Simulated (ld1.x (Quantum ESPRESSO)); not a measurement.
**An RRKJ potential for nitrogen, from input to tests**

Do these settings give a usable potential? It is generated, then checked for transferability, scattering, ghosts and hardness.

The numbers are computed with ld1.x (Quantum ESPRESSO) 7.5 (PBE, scalar-relativistic, spin-unpolarised reference atom).

## 1. The design

The settings as typed:

```json
{"element": "nitrogen (N, Z = 7)", "type": "norm-conserving RRKJ (Kleinman–Bylander form)", "frozen core": "[He]", "valence charge": "5", "reference configuration": "2s2 2p3", "partial waves": "2s (bound): rc 0.75 bohr; 3d channel at 0.15 Ry: rc 1.90 bohr; 2p (bound): rc 2.05 bohr", "local potential": "the p channel", "core correction": "Bessel-smoothed model core inside 0.35 bohr"}
```

## 2. Generating the potential

N.in

```
 &input
   title='N', zed=7., rel=1, dft='PBE', iswitch=3,
   config='[He] 2s2 2p3 3d-2',
   nld=3, rlderiv=2.25, eminld=-3.0, emaxld=5.0, deld=0.02
 /
 &inputp
   pseudotype=2, tm=.false., rho0=0.02, lloc=1,
   nlcc=.true., new_core_ps=.true., rcore=0.35,
   file_pseudopw='N.UPF', file_wfcaegen='ae.wfc', file_wfcncgen='nc.wfc', file_beta='beta', file_chi='chi'
 /
3
2S  1  0   2.00   0.00  0.75  0.75  0.0
3D  3  2  -2.00   0.15  1.90  1.90  0.0
2P  2  1   3.00   0.00  2.05  2.05  0.0
 &test
   configts(1)='2s2 2p3'
 /
```

Started as:

```sh
$ ld1.x < N.in > N.out
```

What the program wrote to N.out (without the banner and most projector matrices):

```text
     Program LD1 v.7.5
     --------------------------- All-electron run ----------------------------

     N
     scalar relativistic calculation

     atomic number is  7.00
     dft =PBE   lsd =0 sic =0 latt =0  beta=0.20 tr2=1.0E-14
     Exchange-correlation= PBE
                           (   1   4   3   4   0   0   0)
     mesh =1085 r(mesh) =  99.89202 a.u. xmin = -7.00 dx = 0.01250
     1 Ry =  13.60569312 eV, c = 137.03599908

     n l     nl                  e(Ry)          e(Ha)          e(eV)
     1 0     1S 1( 2.00)       -28.2764       -14.1382      -384.7204
     2 0     2S 1( 2.00)        -1.3658        -0.6829       -18.5828
     2 1     2P 1( 3.00)        -0.5211        -0.2606        -7.0900

     final scf error:  5.8E-15 reached in  23 iterations

     Etot =    -108.906480 Ry,     -54.453240 Ha,   -1481.748142 eV

     Ekin =     108.686336 Ry,      54.343168 Ha,    1478.752934 eV
     Encl =    -256.222520 Ry,    -128.111260 Ha,   -3486.084983 eV
     Eh   =      51.762930 Ry,      25.881465 Ha,     704.270546 eV
     Exc  =     -13.133226 Ry,      -6.566613 Ha,    -178.686639 eV

     normalization and overlap integrals

     s(1S/1S) =  1.000000  <r> =   0.2297  <r2> =    0.0714  r(max) =   0.1483
     s(2S/2S) =  1.000000  <r> =   1.3197  <r2> =    2.1153  r(max) =   1.0167
     s(2P/2P) =  1.000000  <r> =   1.4841  <r2> =    2.9193  r(max) =   0.9793

     ------------------------ End of All-electron run ------------------------

     --------------------- Generating NC pseudopotential ---------------------

      Generating local pot.: lloc=1, matching radius rcloc =   2.0500

      Computing core charge for nlcc:

       r > 0.35 : true rho core
      Core charge pseudized with two Bessel functions
      Integrated core pseudo-charge :   1.51

      Wfc   2S  rcut= 0.744  Estimated cut-off energy=       74.39 Ry
      Using 4 Bessel functions for this wfc, rho(0) = 0.020
      This function has    0 nodes for 0 < r <    0.744

      Wfc   3D  rcut= 1.923  Estimated cut-off energy=       59.77 Ry
      This function has    0 nodes for 0 < r <    1.923

     ------------------- End of pseudopotential generation -------------------

     [... the all-electron block is printed once more ...]


     Computing logarithmic derivative in   2.24872
     Computing logarithmic derivative in   2.24872
     Computing the partial wave expansion
     R is outside the sphere for l=    0 j= 0.00
       no projector for channel:   1
     R is outside the sphere for l=    2 j= 0.00

     ---------------------- Testing the pseudopotential ----------------------

     N
     scalar relativistic calculation

     atomic number is  7.00   valence charge is  5.00
     dft =PBE   lsd =0 sic =0 latt =0  beta=0.20 tr2=1.0E-14
     mesh =1085 r(mesh) =  99.89202 xmin = -7.00 dx = 0.01250

     n l     nl             e AE (Ry)        e PS (Ry)    De AE-PS (Ry)
     1 0     2S   1( 2.00)       -1.36581       -1.36581       -0.00000
     2 1     2P   1( 3.00)       -0.52111       -0.52111        0.00000

     eps = 1.6E-15  iter = 14

     Etot =    -108.906480 Ry,     -54.453240 Ha,   -1481.748142 eV
     Etotps =   -23.842971 Ry,     -11.921486 Ha,    -324.400150 eV

     Ekin =      11.474033 Ry,       5.737016 Ha,     156.112169 eV
     Encl =     -44.720745 Ry,     -22.360372 Ha,    -608.456732 eV
     Ehrt =      16.042314 Ry,       8.021157 Ha,     218.266801 eV
     Ecxc =      -9.309293 Ry,      -4.654647 Ha,    -126.659388 eV
     (Ecc =      -4.725741 Ry,      -2.362870 Ha,     -64.296979 eV)
     Epseu=       2.670720 Ry,       1.335360 Ha,      36.337001 eV

     ---------------------- End of pseudopotential test ----------------------
```

It took 0.61 s on 1 thread of Neoverse-V2, shared host. This counts the later configuration tests of the new file too.

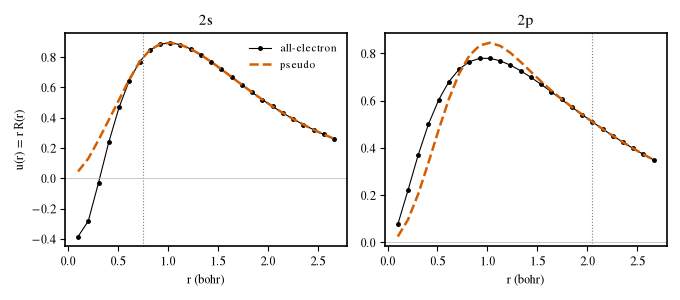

Bound waves of the atom and their pseudo partners (2s, 2p), with the matching radii dotted. The curves join 26 sampled radii.

## 3. Testing the new file in other configurations

N.test.in

```
 &input
   title='N', zed=7., rel=1, dft='PBE', iswitch=2,
   config='[He] 2s2 2p3 3d-2'
 /
 &test
   file_pseudo='N.UPF', nconf=8,
   configts(1)='2s2 2p3',
   configts(2)='2s2 2p2',
   configts(3)='2s2 2p1',
   configts(4)='2s2 2p0',
   configts(5)='2s2 2p2.5',
   configts(6)='2s2 2p3.3',
   configts(7)='2s1 2p3',
   configts(8)='2s1 2p4'
 /
```

Started as:

```sh
$ ld1.x < N.test.in > N.test.out
```

N.test.out, the pseudopotential blocks:

```text
     ---------------------- Testing the pseudopotential ----------------------

     N
     scalar relativistic calculation

     atomic number is  7.00   valence charge is  5.00
     dft =PBE   lsd =0 sic =0 latt =0  beta=0.20 tr2=1.0E-14
     mesh =1085 r(mesh) =  99.89202 xmin = -7.00 dx = 0.01250

     n l     nl             e AE (Ry)        e PS (Ry)    De AE-PS (Ry)
     1 0     2S   1( 2.00)       -1.36581       -1.36581       -0.00000
     2 1     2P   1( 3.00)       -0.52111       -0.52111        0.00000

     eps = 1.5E-16  iter = 12

     Etot =    -108.906480 Ry,     -54.453240 Ha,   -1481.748142 eV
     Etotps =   -23.842971 Ry,     -11.921485 Ha,    -324.400146 eV

     Ekin =      11.474033 Ry,       5.737016 Ha,     156.112171 eV
     Encl =     -44.720745 Ry,     -22.360372 Ha,    -608.456728 eV
     Ehrt =      16.042314 Ry,       8.021157 Ha,     218.266799 eV
     Ecxc =      -9.309293 Ry,      -4.654647 Ha,    -126.659388 eV
     (Ecc =      -4.725741 Ry,      -2.362870 Ha,     -64.296979 eV)
     Epseu=       2.670720 Ry,       1.335360 Ha,      36.337000 eV

     ---------------------- End of pseudopotential test ----------------------

     ---------------------- Testing the pseudopotential ----------------------

     N
     scalar relativistic calculation

     atomic number is  7.00   valence charge is  5.00
     dft =PBE   lsd =0 sic =0 latt =0  beta=0.20 tr2=1.0E-14
     mesh =1085 r(mesh) =  99.89202 xmin = -7.00 dx = 0.01250

     n l     nl             e AE (Ry)        e PS (Ry)    De AE-PS (Ry)
     1 0     2S   1( 2.00)       -2.38592       -2.39009        0.00417
     2 1     2P   1( 2.00)       -1.52057       -1.51418       -0.00640  !

     eps = 1.2E-16  iter = 12

     Etot =    -107.907526 Ry,     -53.953763 Ha,   -1468.156687 eV
     Etotps =   -22.845302 Ry,     -11.422651 Ha,    -310.826165 eV
     dEtot_ae =       0.998954 Ry
     dEtot_ps =       0.997669 Ry,   Delta E=       0.001284 Ry

     Ekin =       9.856879 Ry,       4.928440 Ha,     134.109677 eV
     Encl =     -38.454286 Ry,     -19.227143 Ha,    -523.197208 eV
     Ehrt =      11.295320 Ry,       5.647660 Ha,     153.680653 eV
     Ecxc =      -8.521731 Ry,      -4.260865 Ha,    -115.944056 eV
     (Ecc =      -4.725741 Ry,      -2.362870 Ha,     -64.296979 eV)
     Epseu=       2.978516 Ry,       1.489258 Ha,      40.524770 eV

     ---------------------- End of pseudopotential test ----------------------

     ---------------------- Testing the pseudopotential ----------------------

     N
     scalar relativistic calculation

     atomic number is  7.00   valence charge is  5.00
     dft =PBE   lsd =0 sic =0 latt =0  beta=0.20 tr2=1.0E-14
     mesh =1085 r(mesh) =  99.89202 xmin = -7.00 dx = 0.01250

     n l     nl             e AE (Ry)        e PS (Ry)    De AE-PS (Ry)
     1 0     2S   1( 2.00)       -3.61318       -3.59992       -0.01325  !
     2 1     2P   1( 1.00)       -2.75706       -2.70533       -0.05173  !

     eps = 6.7E-16  iter =  9

     Etot =    -105.786813 Ry,     -52.893407 Ha,   -1439.302915 eV
     Etotps =   -20.748996 Ry,     -10.374498 Ha,    -282.304471 eV
     dEtot_ae =       3.119667 Ry
     dEtot_ps =       3.093975 Ry,   Delta E=       0.025692 Ry

     Ekin =       7.154202 Ry,       3.577101 Ha,      97.337872 eV
     Encl =     -30.530463 Ry,     -15.265232 Ha,    -415.388116 eV
     Ehrt =       6.822726 Ry,       3.411363 Ha,      92.827917 eV
     Ecxc =      -7.572509 Ry,      -3.786254 Ha,    -103.029231 eV
     (Ecc =      -4.725741 Ry,      -2.362870 Ha,     -64.296979 eV)
     Epseu=       3.377049 Ry,       1.688524 Ha,      45.947087 eV

     ---------------------- End of pseudopotential test ----------------------

     ---------------------- Testing the pseudopotential ----------------------

     N
     scalar relativistic calculation

     atomic number is  7.00   valence charge is  5.00
     dft =PBE   lsd =0 sic =0 latt =0  beta=0.20 tr2=1.0E-14
     mesh =1085 r(mesh) =  99.89202 xmin = -7.00 dx = 0.01250

     n l     nl             e AE (Ry)        e PS (Ry)    De AE-PS (Ry)
     1 0     2S   1( 2.00)       -5.00709       -4.93296       -0.07413  !
     2 1     2P   1( 0.00)       -4.19522       -4.02795       -0.16728  !

     eps = 1.5E-15  iter = 12

     Etot =    -102.326325 Ry,     -51.163163 Ha,   -1392.220578 eV
     Etotps =   -17.390804 Ry,      -8.695402 Ha,    -236.613939 eV
     dEtot_ae =       6.580155 Ry
     dEtot_ps =       6.452167 Ry,   Delta E=       0.127987 Ry

     Ekin =       3.459487 Ry,       1.729744 Ha,      47.068721 eV
     Encl =     -21.341041 Ry,     -10.670520 Ha,    -290.359651 eV
     Ehrt =       3.212230 Ry,       1.606115 Ha,      43.704622 eV
     Ecxc =      -6.562883 Ry,      -3.281441 Ha,     -89.292570 eV
     (Ecc =      -4.725741 Ry,      -2.362870 Ha,     -64.296979 eV)
     Epseu=       3.841402 Ry,       1.920701 Ha,      52.264938 eV

     ---------------------- End of pseudopotential test ----------------------

     ---------------------- Testing the pseudopotential ----------------------

     N
     scalar relativistic calculation

     atomic number is  7.00   valence charge is  5.00
     dft =PBE   lsd =0 sic =0 latt =0  beta=0.20 tr2=1.0E-14
     mesh =1085 r(mesh) =  99.89202 xmin = -7.00 dx = 0.01250

     n l     nl             e AE (Ry)        e PS (Ry)    De AE-PS (Ry)
     1 0     2S   1( 2.00)       -1.84634       -1.84967        0.00332
     2 1     2P   1( 2.50)       -0.98810       -0.98771       -0.00039

     eps = 3.7E-15  iter = 12

     Etot =    -108.532115 Ry,     -54.266058 Ha,   -1476.654655 eV
     Etotps =   -23.468538 Ry,     -11.734269 Ha,    -319.305727 eV
     dEtot_ae =       0.374364 Ry
     dEtot_ps =       0.374433 Ry,   Delta E=      -0.000069 Ry

     Ekin =      10.806428 Ry,       5.403214 Ha,     147.028948 eV
     Encl =     -41.826424 Ry,     -20.913212 Ha,    -569.077495 eV
     Ehrt =      13.684141 Ry,       6.842071 Ha,     186.182227 eV
     Ecxc =      -8.943023 Ry,      -4.471512 Ha,    -121.676027 eV
     (Ecc =      -4.725741 Ry,      -2.362870 Ha,     -64.296979 eV)
     Epseu=       2.810340 Ry,       1.405170 Ha,      38.236619 eV

     ---------------------- End of pseudopotential test ----------------------

     ---------------------- Testing the pseudopotential ----------------------

     N
     scalar relativistic calculation

     atomic number is  7.00   valence charge is  5.00
     dft =PBE   lsd =0 sic =0 latt =0  beta=0.20 tr2=1.0E-14
     mesh =1085 r(mesh) =  99.89202 xmin = -7.00 dx = 0.01250

     n l     nl             e AE (Ry)        e PS (Ry)    De AE-PS (Ry)
     1 0     2S   1( 2.00)       -1.11160       -1.10965       -0.00195
     2 1     2P   1( 3.30)       -0.27726       -0.27648       -0.00078

     eps = 5.4E-15  iter = 14

     Etot =    -109.025475 Ry,     -54.512738 Ha,   -1483.367158 eV
     Etotps =   -23.961861 Ry,     -11.980930 Ha,    -326.017726 eV
     dEtot_ae =      -0.118996 Ry
     dEtot_ps =      -0.118890 Ry,   Delta E=      -0.000106 Ry

     Ekin =      11.735946 Ry,       5.867973 Ha,     159.675677 eV
     Encl =     -46.188641 Ry,     -23.094321 Ha,    -628.428477 eV
     Ehrt =      17.380364 Ry,       8.690182 Ha,     236.471905 eV
     Ecxc =      -9.494398 Ry,      -4.747199 Ha,    -129.177868 eV
     (Ecc =      -4.725741 Ry,      -2.362870 Ha,     -64.296979 eV)
     Epseu=       2.604868 Ry,       1.302434 Ha,      35.441038 eV

     ---------------------- End of pseudopotential test ----------------------

     ---------------------- Testing the pseudopotential ----------------------

     N
     scalar relativistic calculation

     atomic number is  7.00   valence charge is  5.00
     dft =PBE   lsd =0 sic =0 latt =0  beta=0.20 tr2=1.0E-14
     mesh =1085 r(mesh) =  99.89202 xmin = -7.00 dx = 0.01250

     n l     nl             e AE (Ry)        e PS (Ry)    De AE-PS (Ry)
     1 0     2S   1( 1.00)       -2.39419       -2.41494        0.02076  !
     2 1     2P   1( 3.00)       -1.52782       -1.53809        0.01027  !

     eps = 4.8E-16  iter = 12

     Etot =    -107.041641 Ry,     -53.520820 Ha,   -1456.375713 eV
     Etotps =   -21.968909 Ry,     -10.984455 Ha,    -298.902239 eV
     dEtot_ae =       1.864839 Ry
     dEtot_ps =       1.874062 Ry,   Delta E=      -0.009223 Ry

     Ekin =      12.051599 Ry,       6.025800 Ha,     163.970360 eV
     Encl =     -38.228516 Ry,     -19.114258 Ha,    -520.125460 eV
     Ehrt =      11.190686 Ry,       5.595343 Ha,     152.257034 eV
     Ecxc =      -8.482876 Ry,      -4.241438 Ha,    -115.415404 eV
     (Ecc =      -4.725741 Ry,      -2.362870 Ha,     -64.296979 eV)
     Epseu=       1.500198 Ry,       0.750099 Ha,      20.411231 eV

     ---------------------- End of pseudopotential test ----------------------

     ---------------------- Testing the pseudopotential ----------------------

     N
     scalar relativistic calculation

     atomic number is  7.00   valence charge is  5.00
     dft =PBE   lsd =0 sic =0 latt =0  beta=0.20 tr2=1.0E-14
     mesh =1085 r(mesh) =  99.89202 xmin = -7.00 dx = 0.01250

     n l     nl             e AE (Ry)        e PS (Ry)    De AE-PS (Ry)
     1 0     2S   1( 1.00)       -1.39869       -1.40454        0.00585  !
     2 1     2P   1( 4.00)       -0.55190       -0.55662        0.00471

     eps = 6.6E-15  iter = 13

     Etot =    -108.060693 Ry,     -54.030347 Ha,   -1470.240630 eV
     Etotps =   -22.996611 Ry,     -11.498306 Ha,    -312.884833 eV
     dEtot_ae =       0.845786 Ry
     dEtot_ps =       0.846360 Ry,   Delta E=      -0.000573 Ry

     Ekin =      13.420438 Ry,       6.710219 Ha,     182.594355 eV
     Encl =     -44.364272 Ry,     -22.182136 Ha,    -603.606665 eV
     Ehrt =      15.846641 Ry,       7.923321 Ha,     215.604541 eV
     Ecxc =      -9.252077 Ry,      -4.626038 Ha,    -125.880917 eV
     (Ecc =      -4.725741 Ry,      -2.362870 Ha,     -64.296979 eV)
     Epseu=       1.352658 Ry,       0.676329 Ha,      18.403853 eV

     ---------------------- End of pseudopotential test ----------------------
```

Energies count from the reference configuration 2s2 2p3; the error is all-electron less pseudo.

| valence configuration | charge | ΔE all-electron (eV) | error AE − PS (meV) |
| --- | --- | --- | --- |
| 2s2 2p2 | +1 | 13.591 | +17 |
| 2s2 2p1 | +2 | 42.445 | +350 |
| 2s2 2p0 | +3 | 89.528 | +1741 |
| 2s2 2p2.5 | +0.5 | 5.093 | -0.9 |
| 2s2 2p3.3 | -0.3 | -1.619 | -1.4 |
| 2s1 2p3 | +1 | 25.372 | -125 |
| 2s1 2p4 | 0 | 11.508 | -7.8 |

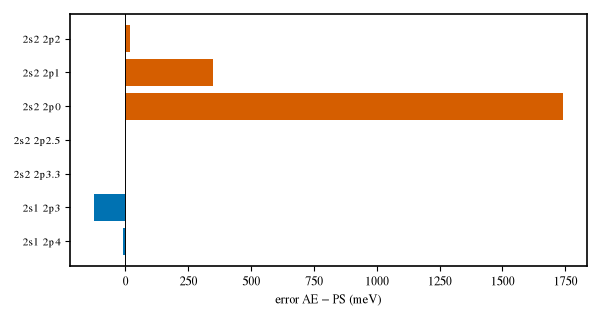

Error of the potential in each test configuration.

## 4. Scattering by logarithmic derivatives

Taken from the files of the generation run. The phase is arctan(r·u′/u) with u = r·R, unwrapped, with energies in Ry. A pole is an energy at which the radial function vanishes at the test radius. The pseudo phase is shifted by a multiple of π to meet the all-electron one at the reference energy. Levels narrower than the energy grid can be missing from the poles. The last column is the largest difference on the grid between −1 and +1 Ry.

| channel | radius (bohr) | reference (Ry) | poles AE | poles PS | window around the reference with phases within 0.05 rad (Ry) | largest difference near zero (rad) |
| --- | --- | --- | --- | --- | --- | --- |
| s | 2.25 | -1.37 | -0.95 | -0.94 | below 1.1 | 0.036 |
| p | 2.25 | -0.52 | -0.04 | -0.02 | below 1.1 | 0.035 |
| d | 2.25 | 0.15 | 4.27 | 3.98 | below 4.5 | 0.001 |

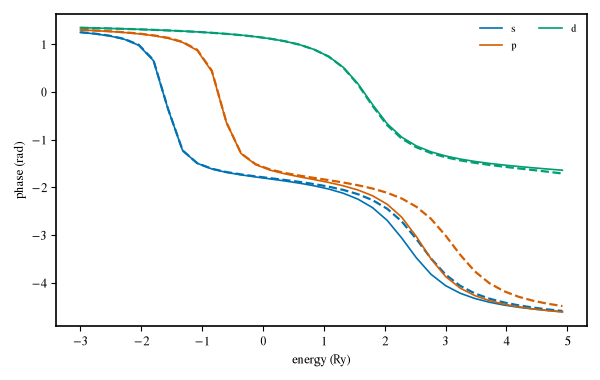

All-electron (solid) and pseudo (dashed) phases against energy.

## 5. Plane-wave convergence, by spherical Bessel functions

This step uses the generator's waves and projectors in a separate script. Basis: spherical Bessel functions vanishing at 20 bohr, q² up to the cutoff; potential fixed at the reference.

All-electron valence levels (Ry): 2s -1.3658, 2p -0.5211. The lowest levels of each channel (Ry) by cutoff; the last column sums, over occupied levels, occupation times the distance from the level at 400 Ry. A positive value at high cutoff is not a bound level.

```tsv
cutoff (Ry)	s #1	d #1	p #1	f #1	Σ f·Δε (mRy)
8	-1.2284	0.0768	-0.1304	0.1195	1446.9
15	-1.2361	0.0768	-0.3852	0.1195	667.3
25	-1.2822	0.0768	-0.5078	0.1195	207.0
40	-1.3375	0.0768	-0.5209	0.1195	57.2
55	-1.3539	0.0768	-0.5210	0.1195	24.2
80	-1.3583	0.0768	-0.5211	0.1195	15.0
110	-1.3590	0.0768	-0.5211	0.1195	13.6
160	-1.3609	0.0768	-0.5211	0.1195	9.8
230	-1.3647	0.0768	-0.5211	0.1195	2.2
260	-1.3655	0.0768	-0.5211	0.1195	0.7
350	-1.3658	0.0768	-0.5211	0.1195	0.0
400	-1.3658	0.0768	-0.5211	0.1195	0.0
```

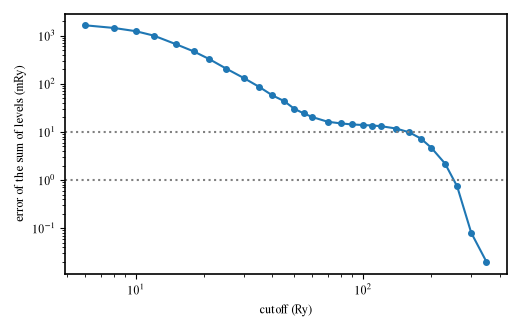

Occupation-weighted error of the valence levels against the cutoff; the dotted lines mark 10 and 1 mRy.

The sum stays within 10 mRy from 160 Ry and within 1 mRy from 260 Ry. The sum leaves out empty levels, which can need more. Ghost test: no level below the all-electron spectrum of its channel (s, d, p, f tested).

## 6. What came out

```
                                                quantity                   value
               cutoffs for 10 and 1 mRy, occupied levels       160 Ry and 260 Ry
                                            bound ghosts              none found
                            largest test error (AE − PS)  +1741 meV, for 2s2 2p0
largest phase difference near zero energy, channels read               0.036 rad
```

**Reading.** The worst unpolarised test, 2s2 2p0, is off by 1741 meV on 89.5 eV; by total energies transferability rates as poor. That test lies far up in energy; among those under 40 eV, nearer to bonding, the largest error is 125 meV. The potential is very hard: the looser tolerance needs 160 Ry. The slowest occupied level is 2s: taken alone it needs 260 Ry to come within 1 mRy, against 35 Ry for 2p. No bound ghost shows below the valence levels. Near zero energy the largest phase difference among the channels read is 0.04 rad, in the s channel. All of this concerns the isolated atom, not yet a solid.
